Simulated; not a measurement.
# Molecular dynamics of ZrH4O2F2 (part 1 of 5)

System: ZrH4O2F2.
Method: RKS PBE-D4/def2-SVP.

It belongs to a series of runs on one base structure; here: dynamics from the highest image of the converged band. Figures and captions count atoms from 1; the log counts them from 0 in places.

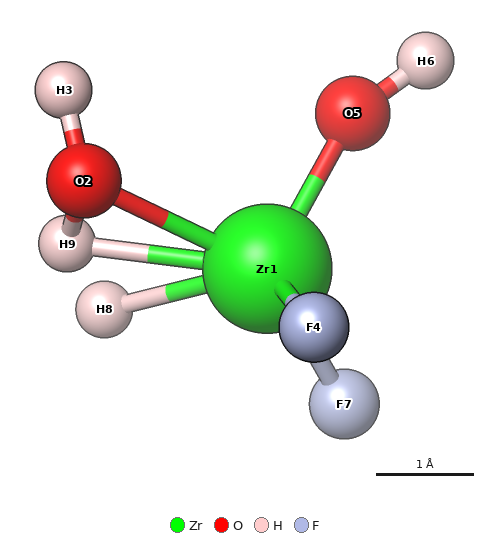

*The input geometry (ball-and-stick view, seen at a tilt; atoms are numbered from 1 in the order of the input). Sticks mark near contacts.*

## Input file
```yaml
crystal:
  periodic: [false, false, false]
  atoms:
    - { symbol: Zr, position_ang: [0.173063, -0.254013, -0.085714] }
    - { symbol: O, position_ang: [0.573527, -0.081827, 2.068903] }
    - { symbol: H, position_ang: [-0.053142, 0.350852, 2.679852] }
    - { symbol: F, position_ang: [1.806403, 0.602235, -0.609443] }
    - { symbol: O, position_ang: [-1.387592, 0.861184, -0.157922] }
    - { symbol: H, position_ang: [-2.076864, 1.391012, -0.584562] }
    - { symbol: F, position_ang: [-0.036009, -1.477794, -1.555028] }
    - { symbol: H, position_ang: [-0.096813, -1.929594, 1.071973] }
    - { symbol: H, position_ang: [0.181228, -1.198157, 1.80774] }
basis:
  gaussian: { orbitals: def2-SVP }
hamiltonian:
  xc: pbe
  dispersion: d4
md:
  timestep: 0.5
  n_steps: 200
  ensemble: nve
  temperature: 100.0
  initial_velocities: maxwell_boltzmann
  seed: 2961
```

Run as:
```bash
dft run input.yaml --threads 2 --pin off --max-ram 3072MiB --backend cpu --events-out ev --progress --plain --runs-dir out
```

## What the program printed
```
Engine: dft, aarch64-unknown-linux-gnu
Functional definition: PBE
  parameter kappa = 0.804
  parameter beta = 0.06672455060314922
  exchange = pbe_x(kappa = kappa, mu = beta*pi^2/3)
  correlation = pbe_c(beta = beta)
1092 factors; their error is unknown
mean field evaluation 1: about -10849.6198 eV, gradient 9.0e1 eV
mean field evaluation 2: about -10694.3560 eV, gradient 2.8e2 eV
mean field evaluation 4: about -10861.9186 eV, gradient 2.7e1 eV
mean field evaluation 8: about -10863.2554 eV, gradient 3.6e-1 eV
mean field evaluation 16: about -10863.2169 eV, gradient 3.0e-4 eV
mean field -10863.21691875 eV, -399.2158584110 hartree, gradient 5.8e-5 eV, S^2 0.000000; 0 other end points of the search recorded, 0 dependent functions left out
the calculation of the forces begins
reference -10863.21700202 eV, -399.2158614714 hartree; 25, 25 occupied and 82, 82 virtual orbitals, 1092 factors
md step     0: t =     0.00 fs  T =   100.0 K  F+E_penalty+E_count = -10863.37596770 eV  E_kin = 0.090482 eV  conserved = -10863.28548570 eV  (28 SCF iters)
these checks for a lower state are left out or cut short: starts, cluster_reference, orbital_swaps, neighbouring_geometries, increment
1092 factors; their error is unknown
mean field -10863.21586580 eV, -399.2158197159 hartree, gradient 1.5e-5 eV, S^2 0.000000; 0 other end points of the search recorded, 0 dependent functions left out
the calculation of the forces begins
reference -10863.21594904 eV, -399.2158227751 hartree; 25, 25 occupied and 82, 82 virtual orbitals, 1092 factors
md step     1: t =     0.50 fs  T =    98.9 K  F+E_penalty+E_count = -10863.37495407 eV  E_kin = 0.089481 eV  conserved = -10863.28547296 eV  (31 SCF iters, 3 dispersion substeps)
[... from here on the SCF iterations and repeated set-up lines of each step are left out, up to the last step ...]
md step     2: t =     1.00 fs  T =    96.1 K  F+E_penalty+E_count = -10863.37243462 eV  E_kin = 0.086992 eV  conserved = -10863.28544266 eV  (31 SCF iters, 3 dispersion substeps)
md step     3: t =     1.50 fs  T =    92.3 K  F+E_penalty+E_count = -10863.36888289 eV  E_kin = 0.083477 eV  conserved = -10863.28540624 eV  (31 SCF iters, 3 dispersion substeps)
md step     4: t =     2.00 fs  T =    87.9 K  F+E_penalty+E_count = -10863.36486938 eV  E_kin = 0.079493 eV  conserved = -10863.28537588 eV  (31 SCF iters, 3 dispersion substeps)
md step     5: t =     2.50 fs  T =    83.5 K  F+E_penalty+E_count = -10863.36087578 eV  E_kin = 0.075517 eV  conserved = -10863.28535878 eV  (31 SCF iters, 3 dispersion substeps)
md step     6: t =     3.00 fs  T =    79.4 K  F+E_penalty+E_count = -10863.35717956 eV  E_kin = 0.071824 eV  conserved = -10863.28535539 eV  (31 SCF iters, 3 dispersion substeps)
md step     7: t =     3.50 fs  T =    75.7 K  F+E_penalty+E_count = -10863.35384487 eV  E_kin = 0.068485 eV  conserved = -10863.28535989 eV  (31 SCF iters, 3 dispersion substeps)
md step     8: t =     4.00 fs  T =    72.3 K  F+E_penalty+E_count = -10863.35081383 eV  E_kin = 0.065451 eV  conserved = -10863.28536292 eV  (31 SCF iters, 3 dispersion substeps)
md step     9: t =     4.50 fs  T =    69.3 K  F+E_penalty+E_count = -10863.34805214 eV  E_kin = 0.062696 eV  conserved = -10863.28535634 eV  (31 SCF iters, 3 dispersion substeps)
md step    10: t =     5.00 fs  T =    66.7 K  F+E_penalty+E_count = -10863.34567357 eV  E_kin = 0.060336 eV  conserved = -10863.28533794 eV  (32 SCF iters, 3 dispersion substeps)
md step    11: t =     5.50 fs  T =    64.8 K  F+E_penalty+E_count = -10863.34396937 eV  E_kin = 0.058655 eV  conserved = -10863.28531442 eV  (31 SCF iters, 3 dispersion substeps)
md step    12: t =     6.00 fs  T =    64.1 K  F+E_penalty+E_count = -10863.34330590 eV  E_kin = 0.058008 eV  conserved = -10863.28529820 eV  (31 SCF iters, 3 dispersion substeps)
md step    13: t =     6.50 fs  T =    64.8 K  F+E_penalty+E_count = -10863.34393136 eV  E_kin = 0.058630 eV  conserved = -10863.28530117 eV  (31 SCF iters, 3 dispersion substeps)
md step    14: t =     7.00 fs  T =    66.8 K  F+E_penalty+E_count = -10863.34579444 eV  E_kin = 0.060467 eV  conserved = -10863.28532700 eV  (31 SCF iters, 3 dispersion substeps)
md step    15: t =     7.50 fs  T =    69.8 K  F+E_penalty+E_count = -10863.34848945 eV  E_kin = 0.063121 eV  conserved = -10863.28536825 eV  (31 SCF iters, 3 dispersion substeps)
md step    16: t =     8.00 fs  T =    72.9 K  F+E_penalty+E_count = -10863.35137238 eV  E_kin = 0.065963 eV  conserved = -10863.28540960 eV  (32 SCF iters, 3 dispersion substeps)
md step    17: t =     8.50 fs  T =    75.5 K  F+E_penalty+E_count = -10863.35379306 eV  E_kin = 0.068356 eV  conserved = -10863.28543670 eV  (32 SCF iters, 3 dispersion substeps)
md step    18: t =     9.00 fs  T =    77.2 K  F+E_penalty+E_count = -10863.35531934 eV  E_kin = 0.069877 eV  conserved = -10863.28544254 eV  (30 SCF iters, 3 dispersion substeps)
md step    19: t =     9.50 fs  T =    77.8 K  F+E_penalty+E_count = -10863.35584843 eV  E_kin = 0.070419 eV  conserved = -10863.28542975 eV  (33 SCF iters, 3 dispersion substeps)
md step    20: t =    10.00 fs  T =    77.5 K  F+E_penalty+E_count = -10863.35556899 eV  E_kin = 0.070161 eV  conserved = -10863.28540801 eV  (32 SCF iters, 3 dispersion substeps)
md step    21: t =    10.50 fs  T =    76.7 K  F+E_penalty+E_count = -10863.35481295 eV  E_kin = 0.069424 eV  conserved = -10863.28538870 eV  (32 SCF iters, 3 dispersion substeps)
md step    22: t =    11.00 fs  T =    75.7 K  F+E_penalty+E_count = -10863.35387778 eV  E_kin = 0.068498 eV  conserved = -10863.28538001 eV  (33 SCF iters, 3 dispersion substeps)
md step    23: t =    11.50 fs  T =    74.6 K  F+E_penalty+E_count = -10863.35289756 eV  E_kin = 0.067514 eV  conserved = -10863.28538386 eV  (33 SCF iters, 3 dispersion substeps)
md step    24: t =    12.00 fs  T =    73.4 K  F+E_penalty+E_count = -10863.35181304 eV  E_kin = 0.066417 eV  conserved = -10863.28539568 eV  (32 SCF iters, 3 dispersion substeps)
md step    25: t =    12.50 fs  T =    71.9 K  F+E_penalty+E_count = -10863.35044629 eV  E_kin = 0.065041 eV  conserved = -10863.28540534 eV  (33 SCF iters, 3 dispersion substeps)
md step    26: t =    13.00 fs  T =    69.9 K  F+E_penalty+E_count = -10863.34864984 eV  E_kin = 0.063246 eV  conserved = -10863.28540391 eV  (34 SCF iters, 3 dispersion substeps)
md step    27: t =    13.50 fs  T =    67.5 K  F+E_penalty+E_count = -10863.34645241 eV  E_kin = 0.061066 eV  conserved = -10863.28538648 eV  (34 SCF iters, 3 dispersion substeps)
md step    28: t =    14.00 fs  T =    65.0 K  F+E_penalty+E_count = -10863.34412972 eV  E_kin = 0.058773 eV  conserved = -10863.28535689 eV  (33 SCF iters, 3 dispersion substeps)
md step    29: t =    14.50 fs  T =    62.8 K  F+E_penalty+E_count = -10863.34214312 eV  E_kin = 0.056817 eV  conserved = -10863.28532659 eV  (34 SCF iters, 3 dispersion substeps)
md step    30: t =    15.00 fs  T =    61.5 K  F+E_penalty+E_count = -10863.34096210 eV  E_kin = 0.055653 eV  conserved = -10863.28530924 eV  (34 SCF iters, 3 dispersion substeps)
md step    31: t =    15.50 fs  T =    61.4 K  F+E_penalty+E_count = -10863.34085700 eV  E_kin = 0.055545 eV  conserved = -10863.28531219 eV  (33 SCF iters, 3 dispersion substeps)
md step    32: t =    16.00 fs  T =    62.4 K  F+E_penalty+E_count = -10863.34178293 eV  E_kin = 0.056450 eV  conserved = -10863.28533265 eV  (33 SCF iters, 3 dispersion substeps)
md step    33: t =    16.50 fs  T =    64.2 K  F+E_penalty+E_count = -10863.34342436 eV  E_kin = 0.058066 eV  conserved = -10863.28535865 eV  (34 SCF iters, 3 dispersion substeps)
md step    34: t =    17.00 fs  T =    66.3 K  F+E_penalty+E_count = -10863.34537823 eV  E_kin = 0.060002 eV  conserved = -10863.28537625 eV  (34 SCF iters, 3 dispersion substeps)
md step    35: t =    17.50 fs  T =    68.5 K  F+E_penalty+E_count = -10863.34736844 eV  E_kin = 0.061991 eV  conserved = -10863.28537708 eV  (34 SCF iters, 3 dispersion substeps)
md step    36: t =    18.00 fs  T =    70.7 K  F+E_penalty+E_count = -10863.34937682 eV  E_kin = 0.064015 eV  conserved = -10863.28536201 eV  (34 SCF iters, 3 dispersion substeps)
md step    37: t =    18.50 fs  T =    73.3 K  F+E_penalty+E_count = -10863.35163217 eV  E_kin = 0.066292 eV  conserved = -10863.28533971 eV  (31 SCF iters, 3 dispersion substeps)
md step    38: t =    19.00 fs  T =    76.4 K  F+E_penalty+E_count = -10863.35447711 eV  E_kin = 0.069155 eV  conserved = -10863.28532204 eV  (33 SCF iters, 3 dispersion substeps)
md step    39: t =    19.50 fs  T =    80.5 K  F+E_penalty+E_count = -10863.35818352 eV  E_kin = 0.072865 eV  conserved = -10863.28531879 eV  (33 SCF iters, 3 dispersion substeps)
md step    40: t =    20.00 fs  T =    85.6 K  F+E_penalty+E_count = -10863.36279899 eV  E_kin = 0.077465 eV  conserved = -10863.28533389 eV  (32 SCF iters, 3 dispersion substeps)
md step    41: t =    20.50 fs  T =    91.4 K  F+E_penalty+E_count = -10863.36808507 eV  E_kin = 0.082721 eV  conserved = -10863.28536367 eV  (32 SCF iters, 3 dispersion substeps)
md step    42: t =    21.00 fs  T =    97.4 K  F+E_penalty+E_count = -10863.37357257 eV  E_kin = 0.088173 eV  conserved = -10863.28539920 eV  (33 SCF iters, 3 dispersion substeps)
md step    43: t =    21.50 fs  T =   103.1 K  F+E_penalty+E_count = -10863.37870973 eV  E_kin = 0.093281 eV  conserved = -10863.28542837 eV  (32 SCF iters, 3 dispersion substeps)
md step    44: t =    22.00 fs  T =   107.9 K  F+E_penalty+E_count = -10863.38304962 eV  E_kin = 0.097608 eV  conserved = -10863.28544170 eV  (31 SCF iters, 3 dispersion substeps)
md step    45: t =    22.50 fs  T =   111.6 K  F+E_penalty+E_count = -10863.38639333 eV  E_kin = 0.100956 eV  conserved = -10863.28543728 eV  (31 SCF iters, 3 dispersion substeps)
md step    46: t =    23.00 fs  T =   114.3 K  F+E_penalty+E_count = -10863.38881940 eV  E_kin = 0.103398 eV  conserved = -10863.28542148 eV  (31 SCF iters, 3 dispersion substeps)
md step    47: t =    23.50 fs  T =   116.2 K  F+E_penalty+E_count = -10863.39058403 eV  E_kin = 0.105179 eV  conserved = -10863.28540536 eV  (31 SCF iters, 3 dispersion substeps)
md step    48: t =    24.00 fs  T =   117.8 K  F+E_penalty+E_count = -10863.39194964 eV  E_kin = 0.106551 eV  conserved = -10863.28539827 eV  (31 SCF iters, 3 dispersion substeps)
md step    49: t =    24.50 fs  T =   119.0 K  F+E_penalty+E_count = -10863.39304522 eV  E_kin = 0.107644 eV  conserved = -10863.28540087 eV  (31 SCF iters, 3 dispersion substeps)
md step    50: t =    25.00 fs  T =   119.9 K  F+E_penalty+E_count = -10863.39384903 eV  E_kin = 0.108443 eV  conserved = -10863.28540625 eV  (31 SCF iters, 3 dispersion substeps)
md step    51: t =    25.50 fs  T =   120.3 K  F+E_penalty+E_count = -10863.39429279 eV  E_kin = 0.108888 eV  conserved = -10863.28540459 eV  (31 SCF iters, 3 dispersion substeps)
md step    52: t =    26.00 fs  T =   120.5 K  F+E_penalty+E_count = -10863.39441000 eV  E_kin = 0.109020 eV  conserved = -10863.28539039 eV  (32 SCF iters, 3 dispersion substeps)
md step    53: t =    26.50 fs  T =   120.5 K  F+E_penalty+E_count = -10863.39442279 eV  E_kin = 0.109057 eV  conserved = -10863.28536575 eV  (32 SCF iters, 3 dispersion substeps)
md step    54: t =    27.00 fs  T =   120.9 K  F+E_penalty+E_count = -10863.39471186 eV  E_kin = 0.109373 eV  conserved = -10863.28533918 eV  (32 SCF iters, 3 dispersion substeps)
md step    55: t =    27.50 fs  T =   122.0 K  F+E_penalty+E_count = -10863.39568771 eV  E_kin = 0.110367 eV  conserved = -10863.28532080 eV  (32 SCF iters, 3 dispersion substeps)
md step    56: t =    28.00 fs  T =   124.1 K  F+E_penalty+E_count = -10863.39763266 eV  E_kin = 0.112315 eV  conserved = -10863.28531808 eV  (31 SCF iters, 3 dispersion substeps)
md step    57: t =    28.50 fs  T =   127.4 K  F+E_penalty+E_count = -10863.40058642 eV  E_kin = 0.115254 eV  conserved = -10863.28533228 eV  (31 SCF iters, 3 dispersion substeps)
md step    58: t =    29.00 fs  T =   131.5 K  F+E_penalty+E_count = -10863.40432466 eV  E_kin = 0.118966 eV  conserved = -10863.28535828 eV  (33 SCF iters, 3 dispersion substeps)
md step    59: t =    29.50 fs  T =   136.0 K  F+E_penalty+E_count = -10863.40843860 eV  E_kin = 0.123052 eV  conserved = -10863.28538633 eV  (33 SCF iters, 3 dispersion substeps)
md step    60: t =    30.00 fs  T =   140.5 K  F+E_penalty+E_count = -10863.41248963 eV  E_kin = 0.127085 eV  conserved = -10863.28540502 eV  (33 SCF iters, 3 dispersion substeps)
md step    61: t =    30.50 fs  T =   144.5 K  F+E_penalty+E_count = -10863.41618532 eV  E_kin = 0.130779 eV  conserved = -10863.28540679 eV  (33 SCF iters, 3 dispersion substeps)
md step    62: t =    31.00 fs  T =   148.2 K  F+E_penalty+E_count = -10863.41950054 eV  E_kin = 0.134109 eV  conserved = -10863.28539106 eV  (32 SCF iters, 3 dispersion substeps)
md step    63: t =    31.50 fs  T =   151.8 K  F+E_penalty+E_count = -10863.42268099 eV  E_kin = 0.137314 eV  conserved = -10863.28536667 eV  (33 SCF iters, 3 dispersion substeps)
md step    64: t =    32.00 fs  T =   155.6 K  F+E_penalty+E_count = -10863.42610361 eV  E_kin = 0.140755 eV  conserved = -10863.28534840 eV  (32 SCF iters, 3 dispersion substeps)
md step    65: t =    32.50 fs  T =   159.9 K  F+E_penalty+E_count = -10863.43004649 eV  E_kin = 0.144697 eV  conserved = -10863.28534981 eV  (31 SCF iters, 3 dispersion substeps)
md step    66: t =    33.00 fs  T =   164.8 K  F+E_penalty+E_count = -10863.43448181 eV  E_kin = 0.149107 eV  conserved = -10863.28537515 eV  (32 SCF iters, 3 dispersion substeps)
md step    67: t =    33.50 fs  T =   169.8 K  F+E_penalty+E_count = -10863.43901068 eV  E_kin = 0.153594 eV  conserved = -10863.28541660 eV  (32 SCF iters, 3 dispersion substeps)
md step    68: t =    34.00 fs  T =   174.1 K  F+E_penalty+E_count = -10863.44298468 eV  E_kin = 0.157527 eV  conserved = -10863.28545795 eV  (31 SCF iters, 3 dispersion substeps)
md step    69: t =    34.50 fs  T =   177.1 K  F+E_penalty+E_count = -10863.44575666 eV  E_kin = 0.160274 eV  conserved = -10863.28548269 eV  (31 SCF iters, 3 dispersion substeps)
md step    70: t =    35.00 fs  T =   178.4 K  F+E_penalty+E_count = -10863.44693775 eV  E_kin = 0.161456 eV  conserved = -10863.28548134 eV  (32 SCF iters, 3 dispersion substeps)
md step    71: t =    35.50 fs  T =   178.0 K  F+E_penalty+E_count = -10863.44654640 eV  E_kin = 0.161091 eV  conserved = -10863.28545503 eV  (32 SCF iters, 3 dispersion substeps)
md step    72: t =    36.00 fs  T =   176.4 K  F+E_penalty+E_count = -10863.44499574 eV  E_kin = 0.159583 eV  conserved = -10863.28541312 eV  (31 SCF iters, 3 dispersion substeps)
md step    73: t =    36.50 fs  T =   174.1 K  F+E_penalty+E_count = -10863.44294051 eV  E_kin = 0.157570 eV  conserved = -10863.28537064 eV  (32 SCF iters, 3 dispersion substeps)
md step    74: t =    37.00 fs  T =   172.1 K  F+E_penalty+E_count = -10863.44104424 eV  E_kin = 0.155702 eV  conserved = -10863.28534185 eV  (31 SCF iters, 3 dispersion substeps)
md step    75: t =    37.50 fs  T =   170.7 K  F+E_penalty+E_count = -10863.43975701 eV  E_kin = 0.154422 eV  conserved = -10863.28533505 eV  (32 SCF iters, 3 dispersion substeps)
md step    76: t =    38.00 fs  T =   170.0 K  F+E_penalty+E_count = -10863.43918576 eV  E_kin = 0.153836 eV  conserved = -10863.28534942 eV  (32 SCF iters, 3 dispersion substeps)
md step    77: t =    38.50 fs  T =   169.9 K  F+E_penalty+E_count = -10863.43910948 eV  E_kin = 0.153735 eV  conserved = -10863.28537489 eV  (30 SCF iters, 3 dispersion substeps)
md step    78: t =    39.00 fs  T =   169.9 K  F+E_penalty+E_count = -10863.43913690 eV  E_kin = 0.153740 eV  conserved = -10863.28539648 eV  (33 SCF iters, 3 dispersion substeps)
md step    79: t =    39.50 fs  T =   169.7 K  F+E_penalty+E_count = -10863.43893686 eV  E_kin = 0.153535 eV  conserved = -10863.28540190 eV  (32 SCF iters, 3 dispersion substeps)
md step    80: t =    40.00 fs  T =   169.1 K  F+E_penalty+E_count = -10863.43842739 eV  E_kin = 0.153039 eV  conserved = -10863.28538790 eV  (33 SCF iters, 3 dispersion substeps)
md step    81: t =    40.50 fs  T =   168.5 K  F+E_penalty+E_count = -10863.43782402 eV  E_kin = 0.152462 eV  conserved = -10863.28536218 eV  (33 SCF iters, 3 dispersion substeps)
md step    82: t =    41.00 fs  T =   168.2 K  F+E_penalty+E_count = -10863.43752170 eV  E_kin = 0.152183 eV  conserved = -10863.28533869 eV  (31 SCF iters, 3 dispersion substeps)
md step    83: t =    41.50 fs  T =   168.6 K  F+E_penalty+E_count = -10863.43788245 eV  E_kin = 0.152553 eV  conserved = -10863.28532911 eV  (32 SCF iters, 3 dispersion substeps)
md step    84: t =    42.00 fs  T =   169.9 K  F+E_penalty+E_count = -10863.43905556 eV  E_kin = 0.153719 eV  conserved = -10863.28533666 eV  (32 SCF iters, 3 dispersion substeps)
md step    85: t =    42.50 fs  T =   171.9 K  F+E_penalty+E_count = -10863.44092613 eV  E_kin = 0.155570 eV  conserved = -10863.28535578 eV  (33 SCF iters, 3 dispersion substeps)
md step    86: t =    43.00 fs  T =   174.4 K  F+E_penalty+E_count = -10863.44319764 eV  E_kin = 0.157820 eV  conserved = -10863.28537717 eV  (33 SCF iters, 3 dispersion substeps)
md step    87: t =    43.50 fs  T =   177.0 K  F+E_penalty+E_count = -10863.44553347 eV  E_kin = 0.160140 eV  conserved = -10863.28539358 eV  (32 SCF iters, 3 dispersion substeps)
md step    88: t =    44.00 fs  T =   179.3 K  F+E_penalty+E_count = -10863.44766796 eV  E_kin = 0.162264 eV  conserved = -10863.28540360 eV  (32 SCF iters, 3 dispersion substeps)
md step    89: t =    44.50 fs  T =   181.3 K  F+E_penalty+E_count = -10863.44943732 eV  E_kin = 0.164028 eV  conserved = -10863.28540941 eV  (32 SCF iters, 3 dispersion substeps)
md step    90: t =    45.00 fs  T =   182.7 K  F+E_penalty+E_count = -10863.45074840 eV  E_kin = 0.165334 eV  conserved = -10863.28541427 eV  (32 SCF iters, 3 dispersion substeps)
md step    91: t =    45.50 fs  T =   183.6 K  F+E_penalty+E_count = -10863.45152888 eV  E_kin = 0.166109 eV  conserved = -10863.28541968 eV  (32 SCF iters, 3 dispersion substeps)
md step    92: t =    46.00 fs  T =   183.8 K  F+E_penalty+E_count = -10863.45170234 eV  E_kin = 0.166278 eV  conserved = -10863.28542453 eV  (32 SCF iters, 3 dispersion substeps)
md step    93: t =    46.50 fs  T =   183.2 K  F+E_penalty+E_count = -10863.45120310 eV  E_kin = 0.165777 eV  conserved = -10863.28542594 eV  (32 SCF iters, 3 dispersion substeps)
md step    94: t =    47.00 fs  T =   181.9 K  F+E_penalty+E_count = -10863.45001856 eV  E_kin = 0.164597 eV  conserved = -10863.28542117 eV  (32 SCF iters, 3 dispersion substeps)
md step    95: t =    47.50 fs  T =   179.9 K  F+E_penalty+E_count = -10863.44823133 eV  E_kin = 0.162822 eV  conserved = -10863.28540923 eV  (32 SCF iters, 3 dispersion substeps)
md step    96: t =    48.00 fs  T =   177.5 K  F+E_penalty+E_count = -10863.44603535 eV  E_kin = 0.160643 eV  conserved = -10863.28539198 eV  (31 SCF iters, 3 dispersion substeps)
md step    97: t =    48.50 fs  T =   175.0 K  F+E_penalty+E_count = -10863.44370903 eV  E_kin = 0.158336 eV  conserved = -10863.28537329 eV  (32 SCF iters, 3 dispersion substeps)
md step    98: t =    49.00 fs  T =   172.6 K  F+E_penalty+E_count = -10863.44154850 eV  E_kin = 0.156189 eV  conserved = -10863.28535926 eV  (33 SCF iters, 3 dispersion substeps)
md step    99: t =    49.50 fs  T =   170.7 K  F+E_penalty+E_count = -10863.43977456 eV  E_kin = 0.154420 eV  conserved = -10863.28535497 eV  (31 SCF iters, 3 dispersion substeps)
md step   100: t =    50.00 fs  T =   169.2 K  F+E_penalty+E_count = -10863.43845583 eV  E_kin = 0.153094 eV  conserved = -10863.28536145 eV  (32 SCF iters, 3 dispersion substeps)
md step   101: t =    50.50 fs  T =   168.1 K  F+E_penalty+E_count = -10863.43749476 eV  E_kin = 0.152121 eV  conserved = -10863.28537382 eV  (32 SCF iters, 3 dispersion substeps)
md step   102: t =    51.00 fs  T =   167.2 K  F+E_penalty+E_count = -10863.43670267 eV  E_kin = 0.151319 eV  conserved = -10863.28538321 eV  (33 SCF iters, 3 dispersion substeps)
md step   103: t =    51.50 fs  T =   166.4 K  F+E_penalty+E_count = -10863.43593610 eV  E_kin = 0.150554 eV  conserved = -10863.28538242 eV  (33 SCF iters, 3 dispersion substeps)
```

The PBE-D4/def2-SVP dynamics run behind this (9 atoms in its input) took 6.7 min (wall time) on 2 threads of Arm Neoverse V2, with a peak memory of 0.14 GiB. The host was shared, and the program was a development build.
